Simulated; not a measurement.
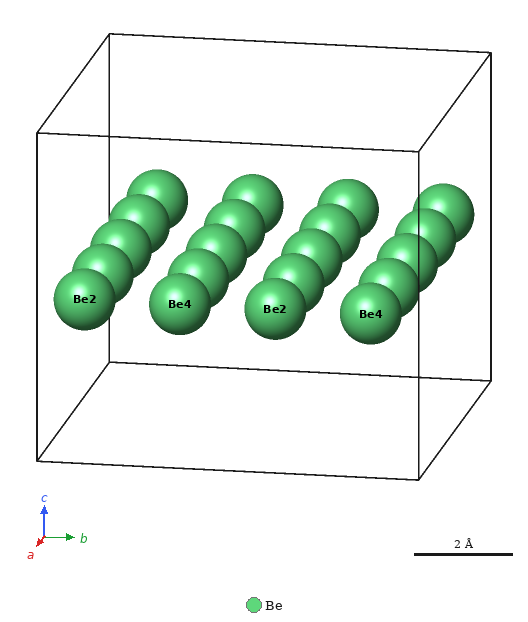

**Figure 1.** The structure (spheres-only view of the 2 × 2 repeat of the cell, with the vacuum cut short, seen slightly off an axis; atoms are numbered from 1 in the order of the input).

**Run report: Be, single-point calculation**

System: Be (4 atoms in the cell).
Method: DFT PBE, scalar-relativistic, plane waves, PAW, no spin polarisation.

The structure was made by a generator, so it may or may not be a known phase. Figures and captions count atoms from 1; the log counts them from 0 in places.

### Input
```yaml
crystal:
  lattice:
    - [3.9985205348, 0.0, 0.0]
    - [0.0, 3.9984747445, 0.0]
    - [0.0, 0.0, 23.8]
  atoms:
    - { symbol: Be, position: [0.5, 0.25, 0.2941176471] }
    - { symbol: Be, position: [0.0, 0.25, 0.2941176471] }
    - { symbol: Be, position: [0.5, 0.75, 0.2941176471] }
    - { symbol: Be, position: [0.0, 0.75, 0.2941176471] }
  periodic: [true, true, false]
basis:
  ecutwfc: 420
kpoints:
  mp_grid: { grid: [6, 6, 1] }
hamiltonian:
  xc: pbe
scf:
  occupations: { method: gaussian, width: 0.2 }
  lower_state_search: "off"
output:
  forces: true
  stress: true
  eigenvalues: true
```

Run as:
```bash
dft run input.yaml --threads 1 --pin off --max-ram 2560MiB --backend cpu --events-out ev --progress --plain --runs-dir out
```

### What the program printed
```
Warning: 32 symmetry operations that the atoms keep within the bar at which the run's group was sought (crystal.symmetry.tolerance 1.0e-5, or twice it) were not taken beside the 32 unitary ones that the detection took (of a slab, those that keep its plane). If the more symmetric cell is meant, write the vectors of crystal.lattice to more decimals, or, with the positions in fractional coordinates, give it by lengths and angles (which lays the cell in the standard orientation, to which the deck's other Cartesian keys then refer), with the lengths that are meant to be equal typed equal, the angles likewise, and each angle that the symmetry fixes typed at its exact value (of a frozen-density pass: in the run whose state it reads). The detection then takes those 32 too, where the atoms keep them as a group. The lattice (crystal.lattice as typed, or as saved on a frozen-density pass laid at its state's geometry) misses each of them by more than the tolerance, the farthest off changing a squared length by the fraction 2.3e-5. The run does not impose them: its cell is that one, or, where this deck is also told that its lattice was moved onto its group, that cell laid onto the operations that were taken. If the cell is strained on purpose, what lies past the tolerance is rightly left out.
Engine: dft, x86_64-unknown-linux-gnu
Pseudopotentials: kind: paw
Pseudopotential: Be, paw, valence charge 2, recommended cutoff 420 eV (normal), Be.paw
Functional definition: PBE
  parameter kappa = 0.804
  parameter beta = 0.06672455060314922
  exchange = pbe_x(kappa = kappa, mu = beta*pi^2/3)
  correlation = pbe_c(beta = beta)
Crystal: 4 atoms, lattice volume = 380.514 Å³
Basis set: ecut = 420 eV, 7447 PW (Γ), exchange–correlation on 54×54×320 points (8 copies of the dense FFT grid, shifted against one another)
Bands: 8, of which v1, the nominal top of the filled ones, is band 4 counted from 1 (3 counted from 0)
Symmetry: 32 space group operations
k-points: 16 of 36
Non-local potential: Be, projectors of the file, l = 0: 2, l = 1: 2, l = 2: 1
PAW form: soft (Blöchl's): semilocal exchange-correlation on the pseudo side does not see the compensation charge
PAW one-centre angular grid: Be, 110 points (default); XC on 64 Gauss nodes
Initial density: superposition of atomic densities (neutral atoms: chi_scale 0, normalization atom), corrected by the library's trained network
Initial wavefunctions: pseudopotential atomic-orbital guess
Functional: x = pbe(κ = 0.804, μ = 0.2195149727645171), c = pbe(β = 0.06672455060314922)
SCF iter   1: F=—  HF=-366.544302 eV  |F-HF|=—  |Δ(HF+E_count)|=         —  Δρ=2.67e-3  dr2=5.93e-2  ethr=1.77e-3  ⟨swp⟩=12.0  Hψ=1886  notcnv=0
preconditioner: auto → LDOS  [insulator: Δε(μ)=0.391 eV  Ē_g=6.285 eV  σ=0.200 eV  W_gap=0.83  n_scr=10 (ndim 8)  ℏωp=5.4 eV  f_vac=0.775  D(μ)=0.50/eV (n_scr^D=2)  ε∞_Penn≈1.7  β→1.0]
SCF iter   2: F=—  HF=-366.538478 eV  |F-HF|=—  |Δ(HF+E_count)|=   5.82e-3  Δρ=4.21e-4  dr2=4.86e-4  ethr=7.41e-4  ⟨swp⟩=2.9  Hψ=349  notcnv=0
SCF iter   3: F=—  HF=-366.539630 eV  |F-HF|=—  |Δ(HF+E_count)|=   1.15e-3  Δρ=5.50e-5  dr2=2.03e-5  ethr=6.08e-6  ⟨swp⟩=3.1  Hψ=247  notcnv=0
SCF iter   4: F=—  HF=-366.539810 eV  |F-HF|=—  |Δ(HF+E_count)|=   1.81e-4  Δρ=4.91e-6  dr2=9.86e-8  ethr=1.25e-9  ⟨swp⟩=13.0  Hψ=1241  notcnv=0
iter 5 did not close the SCF: its close was put off for the readings that it lacked (scf_convergence_deferred on its scf_iter line)
SCF iter   5: F=-366.539811 eV  HF=-366.539811 eV  |F-HF|=1.25e-8  |Δ(HF+E_count)|=   1.12e-6  Δρ=3.23e-7  dr2=3.82e-10  ethr=1.23e-9  ⟨swp⟩=2.0  Hψ=197  notcnv=0
SCF iter   6: F=-366.539811 eV  HF=-366.539811 eV  |F-HF|=1.53e-10  |Δ(HF+E_count)|=   1.20e-8  Δρ=2.48e-8  dr2=3.09e-12  ethr=4.78e-12  ⟨swp⟩=2.1  Hψ=475  notcnv=0
SCF 1 converged in 6 iterations: F = -366.539811 eV  dr2 = 3.09e-12
  greatest PAW one-centre occupation: 0.391 electrons in one spin orbital (limit 2), on the Be atom at site 3 (counted from 0), in its partial waves of l = 0
```

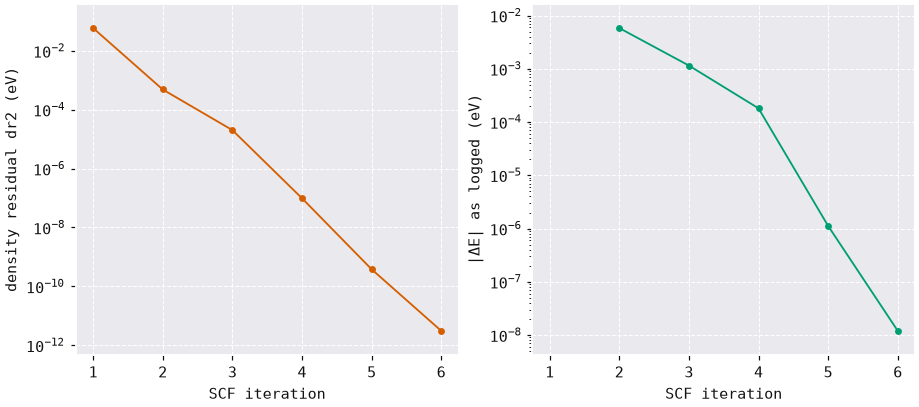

**Figure 2.** Convergence of the self-consistent field: density residual dr2 and size of the energy change against the SCF iteration. The residual falls at every step.

```
SCF converged after 6 iterations
Free energy (F): -366.539811 eV
Harris-Foulkes:  -366.539811 eV  (|F-HF|=1.53e-10)
Internal energy: -366.534628 eV  (E = F + TS)
E sigma→0 (E₀):  -366.537220 eV
Entropy (-TS):   -0.005183 eV (-1.296 meV/atom)
Fermi energy:    -4.726257 eV
--- Per-component energies (eV) ---
  E_band       = -63.762694
  E_kinetic    = 72.570137
  E_local      = -1925.965347  (includes V_loc(G=0)·N_el)
  E_nonlocal   = 20.585349
  E_hartree    = 924.915990
  E_xc         = -72.793257
  E_vxc        = -74.745557  (∫ρ·V_xc dr)
  E_paw        = -238.582710  (= ΣΔE_a)
  E_vpaw       = -6.039283  (= ΣTr[D̂ρ^β])
  E_aug_tail   = -0.000003  (compensation charges beyond the density's cutoff)
  E_ewald      = 852.735212
  E_smearing   = -0.005183  (= −TS)
  E_closure    = -0.000000  (closes the sum)
  Σ components = -366.539811   (vs F -366.539811, Δ=0.00e0)
--- Forces (eV/Å), atoms counted from 1 ---
  atom   1  Be     0.00000000    -0.00000000    -0.00000000
  atom   2  Be     0.00000000     0.00000000    -0.00000000
  atom   3  Be     0.00000000     0.00000000     0.00000000
  atom   4  Be     0.00000000    -0.00000000     0.00000000
  max |Σ_I F_I| component: 3.10e-22 eV/Å
--- 2D stress c σ (N/m, compression-positive) ---
       -0.291858       0.000000       0.000000
        0.000000      -0.290100       0.000000
        0.000000       0.000000       0.000000
  P = ½ c Tr σ = -0.2910 N/m
--- Band table (eV; the first three rows and the last of 16) ---
  k-point 0: bands = ["-11.6264", "-7.1256", "-7.1255", "-6.4736", "-1.5185 (-1.5185°)", "-1.5183 (-1.5182°)", "-0.8833", "-0.7584"]
  k-point 1: bands = ["-11.4466", "-7.7465", "-6.8831", "-6.2193", "-1.7084 (-1.7083°)", "-1.4557 (-1.4557°)", "-0.7924", "-0.6359"]
  k-point 2: bands = ["-10.9141", "-8.9321", "-6.1616", "-5.4588", "-3.4212", "-2.4691", "-1.2900", "-0.9012"]
  k-point 15: bands = ["-8.3633", "-8.3633", "-8.3633", "-8.3633", "-1.9359", "-1.9359", "-1.9359", "-1.9359"]
  ° read free of the cell's end (the report's vacuum.weakly_bound_levels)
```

### Key numbers

```json
{"quantity": "outcome", "value": "converged"}
{"quantity": "electrons treated", "value": "8"}
{"quantity": "free energy", "value": "−366.5398 eV"}
{"quantity": "Fermi energy", "value": "−4.726 eV"}
{"quantity": "gap on the k-point mesh", "value": "0.54 eV"}
{"quantity": "largest force (length of the vector)", "value": "under 0.001 eV/Å"}
{"quantity": "hardware", "value": "1 thread of Intel Xeon @ 2.70GHz, 189 GiB of memory available, shared host"}
{"quantity": "wall time", "value": "5.4 s"}
{"quantity": "peak memory", "value": "0.47 GiB"}
```

### Remarks

The program warns: near-symmetries of the structure were not used.
